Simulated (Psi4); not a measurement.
## Run report: ZnH$_{2}$O, energy and gradient calculation

The run: energy and gradient calculation of ZnH$_{2}$O, multiplicity 3, SMILES [OH][ZnH]. Method and program: PBE0/aug-cc-pVDZ, UKS (Psi4 1.11).

The geometry is that of the parent species in another charge or spin state. The geometry comes from this level: PBE0-D4/def2-TZVP.

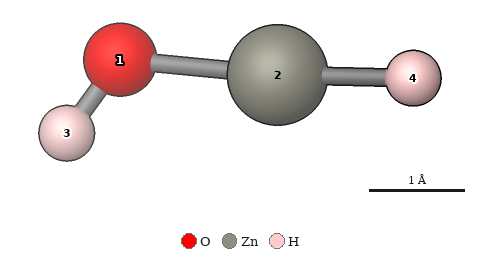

**Figure 1.** The structure (ball-and-stick view, seen at a tilt; atoms are numbered from 1 in the order of the input). Sticks mark near contacts. Bond lengths as drawn: H–O 0.96 Å, H–Zn 1.51 Å and O–Zn 1.77 Å.

Summary

- outcome: converged
- total energy: −1855.335706 hartree
- basis functions: 100
- largest force: 4.167 eV/Å
- ⟨S²⟩: 2.004
- dipole moment: 1.63 D
- hardware: 1 thread of Intel Xeon (Granite Rapids), 64 GiB of memory available, shared host
- wall time: 3 min
- peak memory: 1.7 GiB

Input file (input.dat)
```
memory 1.6 GB

molecule mol {
  0 3
  O      0.383200    -0.976300     0.546000
  Zn     0.072800     0.593300    -0.221100
  H     -0.305200    -1.640400     0.498600
  H     -0.095300     1.963200    -0.843900
  units angstrom
  symmetry c1
}

set {
  reference            uks
  puream               true
  e_convergence        1e-09
  d_convergence        1e-08
  scf_type             pk
  dft_radial_points    99
  dft_spherical_points 590
  maxiter              200
}

E, wfn = gradient('pbe0/aug-cc-pVDZ', return_wfn=True)
oeprop(wfn, 'LOWDIN_CHARGES', 'MULLIKEN_CHARGES', 'DIPOLE')
```

Run as:
```bash
psi4 -i input.dat -o output.dat -n 1
```

Log
```
Psi4 1.11 release

gradient() will perform analytic gradient computation.

   => Loading Basis Set <=

    Name: AUG-CC-PVDZ
    Role: ORBITAL
    Keyword: BASIS

         ---------------------------------------------------------
                                   SCF
                              UKS Reference
                        1 Threads,   1525 MiB Core
         ---------------------------------------------------------

  ==> Geometry <==

    Molecular point group: c1
    Full point group: C1

    Geometry (in Angstrom), charge = 0, multiplicity = 3:

       Center              X                  Y                   Z               Mass
    ------------   -----------------  -----------------  -----------------  -----------------
         O            0.256525652313    -1.252584253938     0.616167591901    15.994914619570
         ZN          -0.053874347687     0.317015746062    -0.150932408099    63.929142010000
         H           -0.431874347687    -1.916684253938     0.568767591901     1.007825032230
         H           -0.221974347687     1.686915746062    -0.773732408099     1.007825032230

  Running in c1 symmetry.

  Rotational constants: A =     25.57908  B =      0.35590  C =      0.35102 [cm^-1]
  Rotational constants: A = 766841.66384  B =  10669.70886  C =  10523.28954 [MHz]
  Nuclear repulsion =   94.584574519002743

  Charge       = 0
  Multiplicity = 3
  Electrons    = 40
  Nalpha       = 21
  Nbeta        = 19

  ==> Algorithm <==

  SCF Algorithm Type is PK.
  DIIS enabled.
  MOM disabled.
  Fractional occupation disabled.
  Guess Type is SAD.
  Energy threshold   = 1.00e-09
  Density threshold  = 1.00e-08
  Integral threshold = 1.00e-12

  ==> Primary Basis <==

  Basis Set: AUG-CC-PVDZ
    Blend: AUG-CC-PVDZ
    Number of shells: 38
    Number of basis functions: 100
    Number of Cartesian functions: 112
    Spherical Harmonics?: true
    Max angular momentum: 3

  ==> DFT Potential <==

   => LibXC <=

    Version 7.1.2

   => Composite Functional: PBE0 <=

    PBE0 Hyb-GGA Exchange-Correlation Functional

    Deriv               =              1
    GGA                 =           TRUE
    Meta                =          FALSE

    Exchange Hybrid     =           TRUE
    MP2 Hybrid          =          FALSE

   => Exchange Functionals <=

    0.7500   Perdew, Burke & Ernzerhof

   => Exact (HF) Exchange <=

    0.2500               HF

   => Correlation Functionals <=

    1.0000   Perdew, Burke & Ernzerhof

   => LibXC Density Thresholds  <==

    XC_HYB_GGA_XC_PBEH:  1.00E-15

   => Molecular Quadrature <=

    Radial Scheme          =       TREUTLER
    Pruning Scheme         =           NONE
    Nuclear Scheme         =       TREUTLER

    Blocking Scheme        =         OCTREE
    BS radius alpha        =              1
    Pruning alpha          =              1
    Radial Points          =             99
    Spherical Points       =            590
    Total Points           =         227285
    Total Blocks           =           1715
    Max Points             =            256
    Max Functions          =            100
    Weights Tolerance      =       1.00E-15

  ==> Integral Setup <==

  Using in-core PK algorithm.
   Calculation information:
      Number of atoms:                   4
      Number of AO shells:              38
      Number of primitives:            217
      Number of atomic orbitals:       112
      Number of basis functions:       100

      Integral cutoff                 1.00e-12
      Number of threads:                 1

  Performing in-core PK
  Using 25507550 doubles for integral storage.
  We computed 274795 shell quartets total.
  Whereas there are 274911 unique shell quartets.

  ==> DiskJK: Disk-Based J/K Matrices <==

    J tasked:                  Yes
    K tasked:                  Yes
    wK tasked:                  No
    Memory [MiB]:              762
    Schwarz Cutoff:          1E-12

  Cached 50.0% of DFT collocation blocks in 0.302 [GiB].

  Minimum eigenvalue in the overlap matrix is 6.2865640214E-04.
  Reciprocal condition number of the overlap matrix is 1.0006612860E-04.
    Using symmetric orthogonalization.

  ==> Pre-Iterations <==

  SCF Guess: Superposition of Atomic Densities via on-the-fly atomic UHF (no occupation information).

   -------------------------
    Irrep   Nso     Nmo
   -------------------------
     A        100     100
   -------------------------
    Total     100     100
   -------------------------

  ==> Iterations <==

                        Total Energy        Delta E     RMS |[F,P]|

   @UKS iter SAD: -1852.35654896951496   -1.85236e+03   0.00000e+00
   @UKS iter   1: -1852.61995781736755   -2.63409e-01   4.03403e-02 DIIS/ADIIS
   @UKS iter   2: -1802.56598630279223    5.00540e+01   8.86399e-02 DIIS/ADIIS
   @UKS iter   3: -1854.22533903273643   -5.16594e+01   2.89884e-02 DIIS/ADIIS
   @UKS iter   4: -1855.31545503132020   -1.09012e+00   3.00159e-03 DIIS/ADIIS
   @UKS iter   5: -1855.33114964845095   -1.56946e-02   9.68014e-04 DIIS/ADIIS
   @UKS iter   6: -1855.33512763407816   -3.97799e-03   3.56311e-04 DIIS/ADIIS
   @UKS iter   7: -1855.33560182338306   -4.74189e-04   1.12423e-04 DIIS/ADIIS
   @UKS iter   8: -1855.33569166412190   -8.98407e-05   3.14796e-05 DIIS
   @UKS iter   9: -1855.33570191862691   -1.02545e-05   1.23894e-05 DIIS
   @UKS iter  10: -1855.33570487322913   -2.95460e-06   3.15212e-06 DIIS
   @UKS iter  11: -1855.33570544586928   -5.72640e-07   2.06506e-06 DIIS
   @UKS iter  12: -1855.33570562743603   -1.81567e-07   6.32630e-07 DIIS
   @UKS iter  13: -1855.33570566067874   -3.32427e-08   3.61753e-07 DIIS
   @UKS iter  14: -1855.33570566570529   -5.02655e-09   1.02884e-07 DIIS
   @UKS iter  15: -1855.33570566589856   -1.93268e-10   4.58995e-08 DIIS
   @UKS iter  16: -1855.33570566594040   -4.18368e-11   5.15927e-09 DIIS
  Energy and wave function converged.

  ==> Post-Iterations <==

   Electrons on quadrature grid:
      Nalpha   =   20.9999992854 ; deviation = -7.146e-07
      Nbeta    =   18.9999997345 ; deviation = -2.655e-07
      Ntotal   =   39.9999990198 ; deviation = -9.802e-07

   @Spin Contamination Metric:   3.810612229E-03
   @S^2 Expected:                2.000000000E+00
   @S^2 Observed:                2.003810612E+00
   @S   Expected:                1.000000000E+00
   @S   Observed:                1.000000000E+00

    Orbital Energies [Eh]
    ---------------------

    Alpha Occupied:

       1A   -347.639451     2A    -42.383578     3A    -37.324786
       4A    -37.322697     5A    -37.321892     6A    -19.399036
       7A     -4.932536     8A     -3.309167     9A     -3.306148
      10A     -3.304484    11A     -1.179418    12A     -0.661446
      13A     -0.591530    14A     -0.582251    15A     -0.561602
      16A     -0.561508    17A     -0.539111    18A     -0.524084
      19A     -0.478613    20A     -0.355946    21A     -0.121700

    Alpha Virtual:

      22A     -0.044174    23A     -0.041759    24A     -0.007640
      25A      0.006846    26A      0.019816    27A      0.026411
      28A      0.029838    29A      0.074206    30A      0.096273
      31A      0.103169    32A      0.111793    33A      0.130006
      34A      0.139891    35A      0.145792    36A      0.159253
      37A      0.188668    38A      0.203985    39A      0.209503
      40A      0.217754    41A      0.256681    42A      0.275940
      43A      0.303737    44A      0.365328    45A      0.392621
      46A      0.418276    47A      0.428617    48A      0.476423
      49A      0.518906    50A      0.596433    51A      0.635834
      52A      0.712713    53A      0.720416    54A      0.724314
      55A      0.757024    56A      0.815094    57A      0.833408
      58A      0.853824    59A      0.949568    60A      0.967987
      61A      1.120203    62A      1.123898    63A      1.208627
      64A      1.226044    65A      1.268827    66A      1.315319
      67A      1.441832    68A      1.593294    69A      1.621946
      70A      1.637507    71A      1.637736    72A      1.653550
      73A      1.729586    74A      1.872984    75A      1.889659
      76A      1.995801    77A      2.143474    78A      2.170689
      79A      2.304878    80A      2.374216    81A      2.504708
      82A      2.651297    83A      3.129252    84A      3.160522
      85A      3.177898    86A      3.353293    87A      3.619340
      88A      3.707768    89A      3.755444    90A      3.759930
      91A      3.845319    92A      3.865073    93A      4.173734
      94A      6.538059    95A      6.538397    96A      6.577758
      97A      6.586286    98A      6.807498    99A      6.872372
     100A      7.189214

    Beta Occupied:

       1A   -347.639216     2A    -42.381098     3A    -37.322880
       4A    -37.321798     5A    -37.318519     6A    -19.368776
       7A     -4.928156     8A     -3.304048     9A     -3.302717
      10A     -3.299423    11A     -1.092293    12A     -0.638845
      13A     -0.569960    14A     -0.558496    15A     -0.558280
      16A     -0.555891    17A     -0.526989    18A     -0.449005
      19A     -0.339102

    Beta Virtual:

      20A     -0.263441    21A     -0.039988    22A     -0.026461
      23A     -0.020440    24A      0.016516    25A      0.026388
      26A      0.036933    27A      0.041585    28A      0.047205
      29A      0.084667    30A      0.122639    31A      0.127600
      32A      0.139377    33A      0.153911    34A      0.159406
      35A      0.162710    36A      0.176459    37A      0.202370
      38A      0.217341    39A      0.223910    40A      0.232693
      41A      0.275269    42A      0.293955    43A      0.332341
      44A      0.384842    45A      0.407863    46A      0.434292
      47A      0.443696    48A      0.504642    49A      0.541652
      50A      0.614900    51A      0.651458    52A      0.729643
      53A      0.737182    54A      0.743964    55A      0.763488
      56A      0.835787    57A      0.872485    58A      0.881089
      59A      0.982401    60A      0.987841    61A      1.135675
      62A      1.192926    63A      1.225972    64A      1.247353
      65A      1.278015    66A      1.341429    67A      1.458690
      68A      1.605939    69A      1.634786    70A      1.645425
      71A      1.645451    72A      1.671029    73A      1.739694
      74A      1.891251    75A      1.904355    76A      2.010529
      77A      2.170607    78A      2.184487    79A      2.329383
      80A      2.392694    81A      2.522250    82A      2.677044
      83A      3.211832    84A      3.232646    85A      3.257308
      86A      3.378687    87A      3.637998    88A      3.740767
      89A      3.759741    90A      3.765168    91A      3.852108
      92A      3.868513    93A      4.180441    94A      6.541210
      95A      6.541537    96A      6.581605    97A      6.590119
      98A      6.814268    99A      6.875969   100A      7.195143

    Final Occupation by Irrep:
              A
    DOCC [    19 ]
    SOCC [     2 ]
    NA   [    21 ]
    NB   [    19 ]

  @UKS Final Energy: -1855.33570566594040

   => Energetics <=

    Nuclear Repulsion Energy =             94.5845745190027429
    One-Electron Energy =               -2773.5552863943225930
    Two-Electron Energy =                 884.1008084584650533
    DFT Exchange-Correlation Energy =     -60.4658022490855629
    Empirical Dispersion Energy =           0.0000000000000000
    VV10 Nonlocal Energy =                  0.0000000000000000
    Total Energy =                      -1855.3357056659403952

  UHF NO Occupations:
  HONO-2 :   19  A 1.9991638
  HONO-1 :   20  A 1.0000000
  HONO-0 :   21  A 1.0000000
  LUNO+0 :   22  A 0.0008362
  LUNO+1 :   23  A 0.0006807
  LUNO+2 :   24  A 0.0001619
  LUNO+3 :   25  A 0.0000956

Computation Completed

Properties will be evaluated at   0.000000,   0.000000,   0.000000 [a0]

Properties computed using the SCF density matrix

 Multipole Moments:

 ------------------------------------------------------------------------------------
     Multipole            Electronic (a.u.)      Nuclear  (a.u.)        Total (a.u.)
 ------------------------------------------------------------------------------------

 L = 1.  Multiply by 2.5417464519 to convert [e a0] to [Debye]
 Dipole X            :          0.9959146           -0.4117220            0.5841926
 Dipole Y            :          1.3989549           -1.3983409            0.0006139
 Dipole Z            :         -0.1062226            0.3711492            0.2649265
 Magnitude           :                                                    0.6414572

 ------------------------------------------------------------------------------------

	total time  =         51 seconds =       0.85 minutes

         ------------------------------------------------------------
                                   SCF GRAD
         ------------------------------------------------------------

  ==> Geometry <==

    Molecular point group: c1
    Full point group: C1

    Geometry (in Angstrom), charge = 0, multiplicity = 3:

       Center              X                  Y                   Z               Mass
    ------------   -----------------  -----------------  -----------------  -----------------
         O            0.256525652313    -1.252584253938     0.616167591901    15.994914619570
         ZN          -0.053874347687     0.317015746062    -0.150932408099    63.929142010000
         H           -0.431874347687    -1.916684253938     0.568767591901     1.007825032230
         H           -0.221974347687     1.686915746062    -0.773732408099     1.007825032230

  Nuclear repulsion =   94.584574519002743

  ==> Basis Set <==

  Basis Set: AUG-CC-PVDZ
    Blend: AUG-CC-PVDZ
    Number of shells: 38
    Number of basis functions: 100
    Number of Cartesian functions: 112
    Spherical Harmonics?: true
    Max angular momentum: 3

  ==> DirectJKGrad: Integral-Direct SCF Gradients <==

    Gradient:                    1
    J tasked:                  Yes
    K tasked:                  Yes
    wK tasked:                  No
    Integrals threads:           1
    Schwarz Cutoff:          1E-12

  ==> DFT Potential <==

   => LibXC <=

    Version 7.1.2

   => Composite Functional: PBE0 <=

    PBE0 Hyb-GGA Exchange-Correlation Functional

    Deriv               =              1
    GGA                 =           TRUE
    Meta                =          FALSE

    Exchange Hybrid     =           TRUE
    MP2 Hybrid          =          FALSE

   => Exchange Functionals <=

    0.7500   Perdew, Burke & Ernzerhof

   => Exact (HF) Exchange <=

    0.2500               HF

   => Correlation Functionals <=

    1.0000   Perdew, Burke & Ernzerhof

   => LibXC Density Thresholds  <==

    XC_HYB_GGA_XC_PBEH:  1.00E-15

   => Molecular Quadrature <=

    Radial Scheme          =       TREUTLER
    Pruning Scheme         =           NONE
    Nuclear Scheme         =       TREUTLER

    Blocking Scheme        =         OCTREE
    BS radius alpha        =              1
    Pruning alpha          =              1
    Radial Points          =             99
    Spherical Points       =            590
    Total Points           =         227285
    Total Blocks           =           1715
    Max Points             =            256
    Max Functions          =            100
    Weights Tolerance      =       1.00E-15

  -Total Gradient:
     Atom            X                  Y                   Z
    ------   -----------------  -----------------  -----------------
       1       -0.062594217413     0.031260927786    -0.040878060924
       2        0.025773119099    -0.050841211265     0.031985215319
       3        0.041624731746     0.036776363382     0.004214552793
       4       -0.004803248196    -0.017193823180     0.004677566829

	total time  =        127 seconds =       2.12 minutes

Properties will be evaluated at   0.000000,   0.000000,   0.000000 [a0]
OEProp: No title given, name of density matrix used for the following properties is 'SCF alpha density'

 Multipole Moments:

 ------------------------------------------------------------------------------------
     Multipole            Electronic (a.u.)      Nuclear  (a.u.)        Total (a.u.)
 ------------------------------------------------------------------------------------

 L = 1.  Multiply by 2.5417464519 to convert [e a0] to [Debye]
 Dipole X            :          0.9959146           -0.4117220            0.5841926
 Dipole Y            :          1.3989549           -1.3983409            0.0006139
 Dipole Z            :         -0.1062226            0.3711492            0.2649265
 Magnitude           :                                                    0.6414572

 ------------------------------------------------------------------------------------
  Mulliken Charges: (a.u.)
   Center  Symbol    Alpha    Beta     Spin     Total
       1     O     4.47911  3.46595  1.01316  0.05494
       2    ZN    15.35702 14.79652  0.56050 -0.15354
       3     H     0.69304  0.38819  0.30485 -0.08123
       4     H     0.47083  0.34934  0.12149  0.17983

   Total alpha = 21.00000, Total beta = 19.00000, Total charge = -0.00000

  Lowdin Charges: (a.u.)
   Center  Symbol    Alpha    Beta     Spin     Total
       1     O     4.42237  3.35010  1.07226  0.22753
       2    ZN    15.14610 14.59795  0.54815  0.25595
       3     H     0.77842  0.49576  0.28266 -0.27419
       4     H     0.65311  0.55618  0.09693 -0.20929

  Total alpha = 21.00000, Total beta = 19.00000, Total charge =  0.00000

    Psi4 run time: 0:02:58.13
```
